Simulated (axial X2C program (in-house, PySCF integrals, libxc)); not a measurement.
**BiN⁺: relativistic diatomic calculation**

- system: BiN⁺, single determinant with M_S = 3/2 and |Λ| = 1.
- method: LDA, spin-free X2C-1e, Bi dyall-cv3z, N dyall-av3z (cores contracted) (axial X2C program (in-house, PySCF integrals, libxc))

### Input
```
{"zs": [83, 7], "q": 1, "bas": ["dyall-cv3z", "dyall-av3z"], "levels": ["PBE0", "HF", "LDA"], "cc": true, "r0": 2.01, "thr": -1.0, "nmax": 90, "npts": 10, "nst": 2, "ntry": 6}
```

The line is the task of a batch: nuclear charges, charge, bases, the levels to run, a first guess of the distance and further settings. This report covers LDA without spin-orbit coupling. The log is that of the reference distance 2.128 Å.

Hardware: 1 CPU thread, shared host.

Launched within a batch (the task file carries these settings):
```bash
python <driver script> task.json out
```

### Output
```
spin-free X2C-1e  LDA
basis functions 212  fitting functions 1148  grid points 5078
iter        total energy     max residual
   1     -21576.739050567     1.37e+00
   2     -21576.754139611     3.24e-02
   3     -21576.715933574     7.51e-02
   4     -21576.756346205     2.33e-02
   5     -21576.759827777     2.13e-03
   6     -21576.759861528     1.14e-03
   7     -21576.759869324     9.30e-05
   8     -21576.759869492     2.58e-05
   9     -21576.759869504     1.70e-05
  10     -21576.759869506     2.48e-06
  11     -21576.759869506     5.28e-07
converged
one-electron -29773.06433004  Coulomb 8448.74084480  exact exchange 0.00000000  xc functional -396.91568857  nuclear repulsion 144.47930430
```

### The points of the curve

```csv
R (Å),E (hartree),"dipole (D; origin at the first atom, positive when the second is positive)",highest filled (eV),lowest empty (eV)
2.064,−21576.755078,−0.05,−11.50,−12.62
2.128,−21576.759870,−0.10,−11.56,−12.40
2.203,−21576.762028,−0.14,−11.63,−12.19
2.277,−21576.761426,−0.16,−11.68,−12.00
2.373,−21576.757819,−0.17,−11.75,−11.81
```

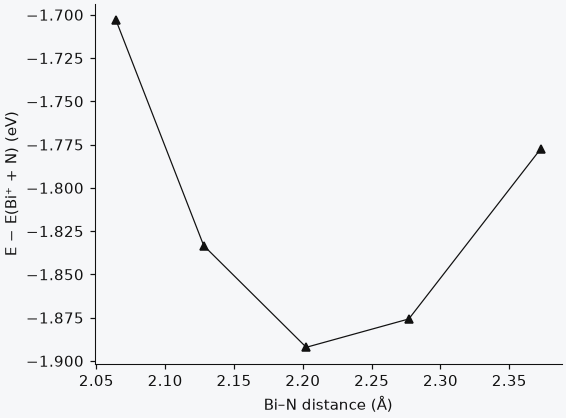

Fig. 1: Energy at 5 bond lengths, for one set of occupations held fixed; the line joins the points. A polynomial of degree 3 through 5 points gives rₑ = 2.220 Å, ωₑ = 507.4 cm⁻¹ and Bₑ = 0.2605 cm⁻¹. The minimum lies 1.89 eV below Bi⁺ + N, each computed as one determinant at the same level.

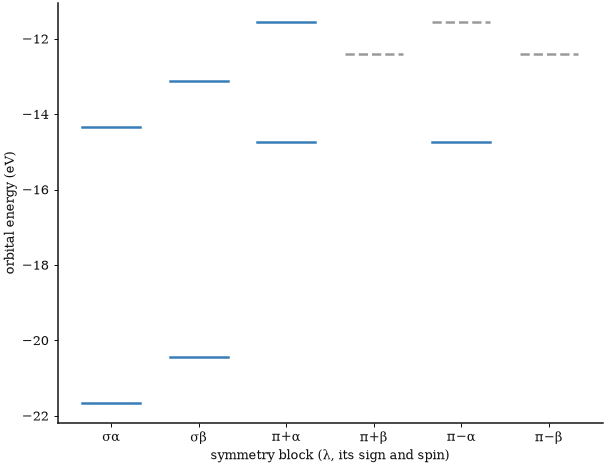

Fig. 2: Orbital energies near the frontier at 2.13 Å, filled (solid) and empty (dashed); a label such as π−α means λ = −1 and α spin. The highest filled orbital (π+α; 74 % Bi p, 16 % N p) lies at −11.56 eV, the lowest empty one (π−β; 51 % N p, 44 % Bi p) at −12.40 eV.

### Key numbers

- outcome: converged
- bond length rₑ: 2.220 Å
- ωₑ: 507.4 cm⁻¹
- energy at the minimum: −21576.76210 hartree
- depth below the fragments: 1.89 eV
- largest ⟨S²⟩ along the curve: 3.77
- wall time: 2.4 s

### Notes

To bear in mind: 5 of the 10 points asked for were kept; at every distance an empty level lies below a filled one, since the occupations are held fixed.
